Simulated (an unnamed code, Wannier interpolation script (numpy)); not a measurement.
**honeycomb sheet of GaP: intrinsic spin Hall effect**

How well does honeycomb sheet of GaP turn a charge current into a spin current?

Method: PBE, plane waves, spinors with spin–orbit coupling; Wannier interpolation on the unnamed code's states.

## 1. The starting structure

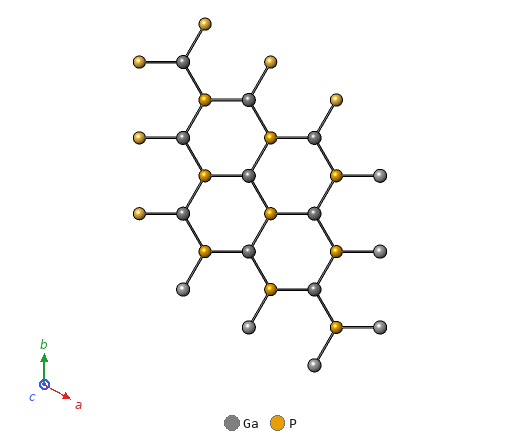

Start, viewed from above; gallium grey, phosphorus orange. 3×3×1 cells are drawn. Some periodic images of atoms are drawn too.

The cell holds 2 atoms: 1 Ga and 1 P. Its edges and angles: a = 3.828 Å, b = 3.828 Å, c = 13.600 Å, α = 90.0°, β = 90.0°, γ = 120.0°. own sheet built from covalent radii, 13 A of vacuum; start for a relaxation. Vacuum lies along c.

 

## 2. Coarse relaxation

The built sheet is only a guess, so atoms and in-plane cell are relaxed first, cheaply: no spin–orbit coupling and a coarse mesh. The height of the cell is held.

The input, input.yaml:

```yaml
crystal:
  lattice:
    - [3.827832, 0.0, 0.0]
    - [-1.913916, 3.315, 0.0]
    - [0.0, 0.0, 13.6]
  atoms:
    - { symbol: Ga, position: [0.33333333, 0.66666667, 0.52205882] }
    - { symbol: P, position: [0.66666667, 0.33333333, 0.47794118] }
kpoints:
  mp_grid: { grid: [5, 5, 1] }
scf:
  occupations: { method: fermi_dirac, width: 0.05 }
  max_iter: 100
hamiltonian:
  xc: pbe
relax:
  adjacent_minimum: "off"
  f_tol: 0.05
  max_steps: 40
  cell: { fix: [c, alpha, beta] }
```

On the command line:

```console
$ dft run input.yaml --threads 4 --pin off --max-ram 10240MiB --backend cpu --events-out ev --progress --plain --runs-dir out
```

Numbers of over 12 decimals in the logs are rounded to 6 here.

What it wrote:

```text
Engine: dft, aarch64-unknown-linux-gnu
Pseudopotentials: kind: paw
Pseudopotential: Ga, paw, valence charge 13, recommended cutoff 420 eV (normal), Ga.paw
Pseudopotential: P, paw, valence charge 5, recommended cutoff 420 eV (normal), P.paw
Functional definition: PBE
  parameter kappa = 0.804
  parameter beta = 0.066725
  exchange = pbe_x(kappa = kappa, mu = beta*pi^2/3)
[...]
P = ⅓ Tr σ = -0.0317 GPa (-0.317 kbar)
--- Relaxed structure (4 steps of the walk, 4 accepted, 1 SCFs on fresh bases) ---
  F+E_penalty+E_count = -4538.66291449 eV   max|allowed force component| = 8.183e-3 eV/Å   (the final SCF, on the basis selected at the relaxed cell)
  cell:  # Å, volume = 178.9660 Å³
    - [3.898078, 0, 0]
    - [-1.949039, 3.375834, 0]
    - [0, 0, 13.6]
  atoms:
    - { symbol: Ga, position: [0.333333, 0.666667, 0.514606] }
    - { symbol: P, position: [0.666667, 0.333333, 0.485394] }
[key lines of the parts left out:]
SCF converged after 8 iterations
Free energy (F): -4538.662914 eV
Fermi energy:    -1.814750 eV
```

The job ended after 3.9 s (4 threads of Arm Neoverse V2, shared host; peak memory 0.38 GiB; 9.3 s of CPU time).

Step by step:

| step | energy less that of the first step (eV) | largest force component (eV/Å) | pressure (GPa) | volume (Å³) |
| --- | --- | --- | --- | --- |
| 1 | 0.0000 | 0.3647 | 0.38 | 172.57 |
| 2 | -0.0381 | 0.1637 | -0.04 | 177.73 |
| 3 | -0.0439 | 0.0673 | -0.10 | 179.00 |
| 4 | -0.0453 | 0.0080 | -0.03 | 178.97 |
| 5* | -0.0457 | 0.0082 | -0.03 | 178.97 |

Relaxation steps marked * repeat the geometry before them on a plane-wave basis chosen anew for their cell, so energy and pressure can jump there.

The run keeps the 6 symmetry operations that it works with, so distortions that break them were not tested.

| cell as run | before | after | change |
| --- | --- | --- | --- |
| a (Å) | 3.828 | 3.898 | +1.8 % |
| b (Å) | 3.828 | 3.898 | +1.8 % |

The atoms that moved most (Å, along periodic axes as changes of fractional coordinates times the final cell, across vacuum about the mean position):

| atom | dx | dy | dz | length |
| --- | --- | --- | --- | --- |
| Ga1 | 0.000 | 0.000 | -0.101 | 0.101 |
| P2 | 0.000 | 0.000 | 0.101 | 0.101 |

Final coordinates:

```xyz
2
Lattice="3.8981 0.0000 0.0000 -1.9490 3.3758 0.0000 0.0000 0.0000 13.6000" Properties=species:S:1:pos:R:3
Ga    0.0000    2.2506    6.9986
P     1.9490    1.1253    6.6014
```

## 3. Relaxation

A finer mesh and a tighter force limit carry the relaxation on; a new start also renews the basis for the changed cell.

The input, input.yaml:

```yaml
crystal:
  lattice:
    - [3.8980778857, 0.0, 0.0]
    - [-1.9490389428, 3.3758344749, 0.0]
    - [0.0, 0.0, 13.6]
  atoms:
    - { symbol: Ga, position: [0.3333333333, 0.6666666667, 0.5146059327] }
    - { symbol: P, position: [0.6666666667, 0.3333333333, 0.4853940673] }
kpoints:
  mp_grid: { grid: [7, 7, 1] }
scf:
  occupations: { method: fermi_dirac, width: 0.05 }
  max_iter: 100
hamiltonian:
  xc: pbe
relax:
  adjacent_minimum: "off"
  f_tol: 0.01
  max_steps: 60
  cell: { fix: [c, alpha, beta] }
```

What it wrote:

```text
[...]
Crystal: 2 atoms, lattice volume = 178.966 Å³
Basis set: ecut = 420 eV, 3549 PW (Γ), exchange–correlation on 54×54×192 points (8 copies of the dense FFT grid, shifted against one another)
Bands: 13, of which v1, the nominal top of the filled ones, is band 9 counted from 1 (8 counted from 0)
Symmetry: 6 space group operations
[...]
k-points: 8 of 49 (time reversal used)
[...]
-0.000000       0.000000      -0.005978
  P = ⅓ Tr σ = -0.0351 GPa (-0.351 kbar)
--- Relaxed structure (1 steps of the walk, 1 accepted, 1 SCFs on fresh bases) ---
[...]
cell:  # Å, volume = 178.9660 Å³
    - [3.898078, -2.886747709674388e-11, 0.0]
    - [-1.949039, 3.375834, 0.0]
    - [0.0, 0.0, 13.6]
  atoms:
    - { symbol: Ga, position: [0.333333, 0.666667, 0.5146059327] }
    - { symbol: P, position: [0.666667, 0.333333, 0.4853940673] }
[key lines of the parts left out:]
SCF converged after 5 iterations
Free energy (F): -4538.688238 eV
Fermi energy:    -1.811806 eV
```

It took 1.2 s on 4 threads; peak memory 0.39 GiB.

Little changed from the start: no atom moved by 0.005 Å and no cell edge by 0.1 %.

## 4. Self-consistent run

Without spin–orbit coupling the spin Hall conductivity of a non-magnetic crystal vanishes, so the run uses two-component states. It also sets the energy scale for the windows of the Wannier step. A path through the zone is solved too, as a test for the model.

input.yaml, the sections that differ from step 3:

```yaml
kpoints:
  mp_grid: { grid: [6, 6, 1] }
  band_path:
    path:
      - [0.0, 0.0, 0.0]
      - [0.5, 0.0, 0.0]
      - [0.3333333333, 0.3333333333, 0.0]
      - [0.0, 0.0, 0.0]
    npoints: 15
scf:
  occupations: { method: fermi_dirac, width: 0.05 }
  n_extra_bands: 10
  max_iter: 120
magnetization:
  noncollinear: true
  spin_orbit: true
output:
  write_bands: true
  eigenvalues: true
checkpoint:
  write: ck
# crystal, hamiltonian: as in step 3
# relax: removed
```

What it wrote:

```text
[...]
non-collinear run that drives no moment, with spin-orbit: no starting moment large enough to seed its density (crystal.atoms[].spin), no starting occupations that ask for one, no magnetisation constraint and no magnetic field, so the semilocal B_xc is pinned to zero
Crystal: 2 atoms, lattice volume = 178.966 Å³
Basis set: ecut = 420 eV, 3549 PW (Γ)
Bands: 28, of which v1, the nominal top of the filled ones, is band 18 counted from 1 (17 counted from 0)
Symmetry: 6 space group operations + 6 with time reversal
[...]
k-points: 7 of 36 (time reversal used)
Projection manifold: j_resolved (fully-relativistic pseudo-atomic orbitals)
[...]
SCF iter   1: F=—  HF=-4539.250708 eV  |F-HF|=—  |Δ(HF+E_count)|=         —  Δρ=2.36e-2  dr2=1.73e0  dr2_m=0.00e0 (ungated)  ethr=3.10e-3  |M|=0.00e0 ∫|m|=0.00e0 μB  |m|>n=0.0e0 m-floor=0.0e0 τ_xc=0.0e0  β_m=0.30  ⟨swp⟩=9.4  Hψ=1325  notcnv=0  defer=3
[...]
SCF iter   8: F=-4538.766251 eV  HF=-4538.766251 eV  |F-HF|=1.34e-8  |Δ(HF+E_count)|=   6.09e-9  Δρ=3.19e-6  dr2=2.35e-8  dr2_m=0.00e0 (ungated)  ethr=5.56e-10  |M|=0.00e0 ∫|m|=0.00e0 μB  |m|>n=0.0e0 m-floor=0.0e0 τ_xc=0.0e0  ⟨swp⟩=12.7  Hψ=1152  notcnv=0
SCF 1 converged in 8 iterations: F = -4538.766251 eV  dr2 = 2.35e-8
[...]
NSCF: frozen V_eff on 46 k-points
SCF converged after 8 iterations
Magnetization: |M| = 0.0000 μB,  M = (+0.0000, +0.0000, +0.0000) μB
Absolute magnetization: 0.0000 μB (∫|m|)
  site 0: m = (+0.0000, +0.0000, +0.0000) μB, |m| = 0.0000 μB  (R = 0.94 Å)
  site 1: m = (+0.0000, +0.0000, +0.0000) μB, |m| = 0.0000 μB  (R = 0.94 Å)
Free energy (F): -4538.766251 eV
[...]
Internal energy: -4538.766251 eV  (E = F + TS)
E sigma→0 (E₀):  -4538.766251 eV
Fermi energy:    -1.763509 eV
[...]
--- Band table (eV; the first three rows and the last of 7) ---
  k-point 0: bands = [... 14 lower, -3.0927, -3.0927, -3.0212, -3.0212, -0.9533, -0.9533, 1.2159, 1.2159, ... 6 higher]
  k-point 1: bands = [... 14 lower, -4.3533, -4.3421, -3.5237, -3.5220, 0.1982, 0.2094, 1.3877, 1.3916, ... 6 higher]
  k-point 2: bands = [... 14 lower, -4.2170, -4.2164, -3.6756, -3.6699, -0.1325, -0.1289, 0.8096, 0.8097, ... 6 higher]
  k-point 6: bands = [... 14 lower, -6.1839, -6.1530, -2.6118, -2.6052, -0.4280, -0.4233, 3.1363, 3.1434, ... 6 higher]
```

Wall time 8.8 s (4 threads); peak memory 0.71 GiB.

In the SCF lines HF is the Harris–Foulkes energy and dr2 the Hartree energy of the density residual, in eV; the loop may stop once dr2 is under the threshold and the program's other checks hold. Hψ counts applications of the Hamiltonian.

Read from the output:

* Fermi energy: -1.764 eV
* gap, the smaller of mesh and path: 1.652 eV

The run, held to time reversal, converged; its Fermi energy lies at -1.76 eV on this program's zero.

## 5. Topological invariants

The run restarts from the converged density, follows the filled states over planes of the zone, and reads parities where the symmetry of the state allows it.

input.yaml, the sections that differ from step 4:

```yaml
kpoints:
  mp_grid: { grid: [6, 6, 1] }
checkpoint:
  read: ck
output:
  topological_invariants: true
# crystal, scf, hamiltonian, magnetization: as in step 4
```

What it wrote:

```text
[...]
Crystal: 2 atoms, lattice volume = 178.966 Å³
Basis set: ecut = 420 eV, 3549 PW (Γ)
Bands: 28, of which v1, the nominal top of the filled ones, is band 18 counted from 1 (17 counted from 0)
[... 1 set-up line left out ...]
[...]
k-points: 7 of 36 (time reversal used)
[...]
--- Topological invariants of the lowest 18 bands, as many as the electrons (of this functional, at the state reached) ---
  two sampled axes: the sheet's index is ν = 0
  bands 18 and 19 are separated throughout the plane, as estimated from the states at the SCF's k-points
  smallest direct gap kept (no minimum is searched for): 2.0680 eV, known to 1.7e-4 eV, at k = (0.0000, 0.0000, 0.0000) in reciprocal vectors
  plane       ν
  k3 = 0      0
[key lines of the parts left out:]
Converged-ψ floor refinement (derivative, response, wavefunction or occupation consumer): ⟨swp⟩=6.1  Hψ=1454  notcnv=0
SCF converged after 3 iterations
Magnetization: |M| = 0.0000 μB,  M = (+0.0000, +0.0000, +0.0000) μB
Free energy (F): -4538.766251 eV
Fermi energy:    -1.763506 eV
```

Run time: 6.4 s. Hardware: 4 threads; peak memory 0.7 GiB; 24 s of CPU time.

Planes of the zone:

| normal | place | result |
| --- | --- | --- |
| b3 | centre | ν = 0 |

The Z₂ index is 0: no edge states are protected by time reversal.

## 6. Wannier functions

Hall sums need up to millions of k-points, far too many to solve directly. Wannier functions carry the Hamiltonian from a coarse mesh to any point. States in the frozen window are kept exactly on the mesh, and the wide outer window gives the s and p orbitals states to project on.

Trial orbitals: Ga 4s, Ga 4p, P 3s and P 3p (16 spinor functions). The windows are counted from -1.78 eV, midway between the highest filled and the lowest empty state of the run before: outer to 11.8 eV above it, frozen to 3.7 eV.

input.yaml: that of step 5 with these lines changed.

```diff
@@ -22,2 +22,10 @@
 output:
-  topological_invariants: true
+  wannier:
+    kmesh: [4, 4, 1]
+    projections:
+      - { species: Ga, l: s, shell: 4 }
+      - { species: Ga, l: p, shell: 4 }
+      - { species: P, l: s, shell: 3 }
+      - { species: P, l: p, shell: 3 }
+    seedname: w
+    disentanglement: { window: [-13.74, 10.05], frozen_window: [-13.74, 1.93] }
```

What it wrote:

```text
[...]
Crystal: 2 atoms, lattice volume = 178.966 Å³
Basis set: ecut = 420 eV, 3549 PW (Γ)
Bands: 28, of which v1, the nominal top of the filled ones, is band 18 counted from 1 (17 counted from 0)
[... 1 set-up line left out ...]
[...]
k-points: 7 of 36 (time reversal used)
Projection manifold: j_resolved (fully-relativistic pseudo-atomic orbitals)
[...]
SCF iter   3: F=-4538.766251 eV  HF=-4538.766251 eV  |F-HF|=2.51e-9  |Δ(HF+E_count)|=   2.87e-9  Δρ=1.05e-6  dr2=1.43e-9  dr2_m=0.00e0 (ungated)  ethr=2.19e-11  |M|=0.00e0 ∫|m|=0.00e0 μB  |m|>n=0.0e0 m-floor=0.0e0 τ_xc=0.0e0  ⟨swp⟩=1.0  Hψ=558  notcnv=0
SCF 1 converged in 3 iterations: F = -4538.766251 eV  dr2 = 1.43e-9
[...]
the Wannier pass solved 6 of the 16 points of its mesh, and has the states at the others by symmetry: states obtained by the crystal's operations at points that were solved too leave a residual of 9.96e-14 eV (read by the count's bands and the next), within 6.67e-6 eV
[...]
SCF converged after 3 iterations
Magnetization: |M| = 0.0000 μB,  M = (+0.0000, +0.0000, +0.0000) μB
Absolute magnetization: 0.0000 μB (∫|m|)
  site 0: m = (+0.0000, +0.0000, +0.0000) μB, |m| = 0.0000 μB  (R = 0.94 Å)
  site 1: m = (+0.0000, +0.0000, +0.0000) μB, |m| = 0.0000 μB  (R = 0.94 Å)
Free energy (F): -4538.766251 eV
[...]
Internal energy: -4538.766251 eV  (E = F + TS)
E sigma→0 (E₀):  -4538.766251 eV
Fermi energy:    -1.763506 eV
[...]
--- Band table (eV; the first three rows and the last of 7) ---
  k-point 0: bands = [... 14 lower, -3.0927, -3.0927, -3.0212, -3.0212, -0.9532, -0.9532, 1.2159, 1.2159, ... 6 higher]
  k-point 1: bands = [... 14 lower, -4.3533, -4.3421, -3.5237, -3.5220, 0.1983, 0.2094, 1.3877, 1.3916, ... 6 higher]
  k-point 2: bands = [... 14 lower, -4.2170, -4.2164, -3.6756, -3.6699, -0.1324, -0.1288, 0.8096, 0.8097, ... 6 higher]
  k-point 6: bands = [... 14 lower, -6.1839, -6.1530, -2.6118, -2.6053, -0.4280, -0.4233, 3.1363, 3.1434, ... 6 higher]
```

It took 11 s on 4 threads; peak memory 0.74 GiB.

The run wrote the overlaps, projections and energies for the next step.

## 7. Interpolation on dense meshes

The spin Berry curvature peaks sharply where spin–orbit coupling splits states near the Fermi energy, so the sum is repeated on finer meshes, and a temperature smooths the occupation step.

A script picks the subspace from the projections, lowers the spread by a short descent, and takes spin and orbital operators from the orthonormalised projections. Pairs of states closer than 0.02 eV are damped in the spin and orbital sums (the key broadening serves the optics alone). Meshes are rounded to multiples of the Wannier mesh, and the results are averaged over the point group, which imposes its zeros and equalities. The tops of the windows are set anew from the energies on the Wannier mesh. The cell holds 13.6 Å along the normal, vacuum included. Logs give S/cm of that cell; tables and results give the sheet's conductance, and components with a current or field along the normal have no meaning.

The input, berry.in:

```
seed = w
model = projections
fermi_energy = -1.77925
temperature = 300
threads = 4
meshes = 48 48 1  104 104 1  156 156 1
reduce_mesh = true
outer_window = -13.74 9.60
frozen_window = -13.74 2.05
subspace_iterations = 15
spread_steps = 150
start = atomic
broadening = 0.1
plane = -0.5 -0.5 -0.0  1 0 0  0 1 0
plane_points = 61
bands_file = bands.tsv
path = 0 0 0  0.5 0 0  0.33333333 0.33333333 0  0 0 0
check_window = 2.33
```

On the command line:

```console
$ python berry.py berry.in
```

What it wrote:

```text
Wannier interpolation of Berry-phase quantities

 bands 50, functions 16, k-points 16 (4 4 1), neighbours 8
 states in the outer window: 32 to 39; frozen: 10 to 12
 subspace: Omega_I = 26.9141 A^2 after 15 iterations; least singular value of the projections 2.83e-01; spread descent 54 steps; share on the trial orbitals 0.9580
 total spread 36.1771 A^2
   n      centre (A)                     spread (A^2)
   1    0.0000    2.3048    6.3719     2.2500
   2    0.0000    2.3048    6.3719     2.2500
   3    0.0000    2.7822    7.6288     2.5436
   4    0.0000    2.7822    7.6288     2.5436
   5    0.0000    2.5185    7.1959     3.5308
   6    0.0000    2.5185    7.1959     3.5308
[...]
sums are averaged over 12 operations of the point group (6 with time reversal)

 bands on the path within 2.33 eV of the Fermi level: miss against the run's own, r.m.s. 69.6 meV, largest 210 meV (418 levels)
 model ready after 0 s

 anomalous Hall conductivity at the Fermi level (S/cm)
   mesh            T = 0: yz          zx          xy    |  T: yz          zx          xy       seconds   points summed
   48   48    1          0.0         0.0         0.0  |         0.0         0.0         0.0       0.4      2304
  104  104    1          0.0         0.0         0.0  |         0.0         0.0         0.0       0.2      1120
  156  156    1          0.0         0.0         0.0  |         0.0         0.0         0.0       0.4      2352
 mesh 48 48 1: spin Hall z:xy x:yz y:zx       0.5       0.5       0.4; orbital    -231.7     144.0      69.6; Nernst   0.000   0.000   0.000
 mesh 104 104 1: spin Hall z:xy x:yz y:zx      -0.1       0.6       0.5; orbital    -238.4     144.7      69.0; Nernst   0.000   0.000   0.000
 mesh 156 156 1: spin Hall z:xy x:yz y:zx      -0.1       0.6       0.5; orbital    -238.4     144.7      69.0; Nernst   0.000   0.000   0.000
 largest part removed by the averaging on the shifted mesh 48 48 1 (noise of model and mesh): ahc 0, shc 0, ohc 7

 at the Fermi level, T = 300 K: states below 8.000, density of states 0.000 /eV a cell
[...]
plasma energies xx yy zz (eV):    0.000    0.000    0.000
[...]
spin Hall conductivity ((hbar/e) S/cm); rows current, columns field
   x         0.1        0.0        0.0
             0.0       -0.1        0.6
             0.0       -0.5        0.0
   y         0.0       -0.1       -0.6
            -0.1        0.0        0.0
             0.5        0.0        0.0
   z         0.0       -0.1        0.0
             0.1        0.0        0.0
             0.0        0.0        0.0
 orbital (atom-centred) Hall conductivity ((hbar/e) S/cm); rows current, columns field
   x        92.1        0.0        0.0
             0.0      -92.1      144.7
             0.0      -69.0        0.0
   y         0.0      -92.1     -144.7
           -92.1        0.0        0.0
            69.0        0.0        0.0
   z         0.0     -238.4        0.0
           238.4        0.0        0.0
             0.0        0.0        0.0
[...]
curvature map on 61 x 61 points: largest |Omega| x y z (A^2)        0.7        0.9        9.6

 done after 2 s
```

Wall time 2.3 s (4 threads); peak memory 0.09 GiB; 4.9 s of CPU time.

The model misses the run's bands near the Fermi energy by more than 50 meV r.m.s. or 400 meV, so its sums are not taken as properties.

Read from the output:

```yaml
least_singular_value_of_the_projections: 0.2832
miss_along_the_path_near_the_fermi_energy_r_m_s: 0.06959 eV
miss_along_the_path_near_the_fermi_energy_largest: 0.2100 eV
```

## 8. Results

| Item | Value |
| --- | --- |
| Hall conductivities | none obtained |

**Reading.** No Hall value is taken from this chain: the model missed its limits, as told above.

[Logs and program files are shortened in this print: banners, set-up blocks, solver, clock and traceback lines can be left out without a mark of their own.]

[Logs are printed without paths, hosts, clocks, repeated set-up lines and the standing remarks that a program may print on its own settings, such as how far it seeks lower states.]

[Hosts, paths, dates, database ids (printed as entryN), source tags and the programs' standing remarks are cut or masked in the printed files.]

[Where a cell is said to come from a database of computed structures, the database is the Materials Project.]

[Lattice constants of own cells that a recipe calls measured were typed without a cited source.]
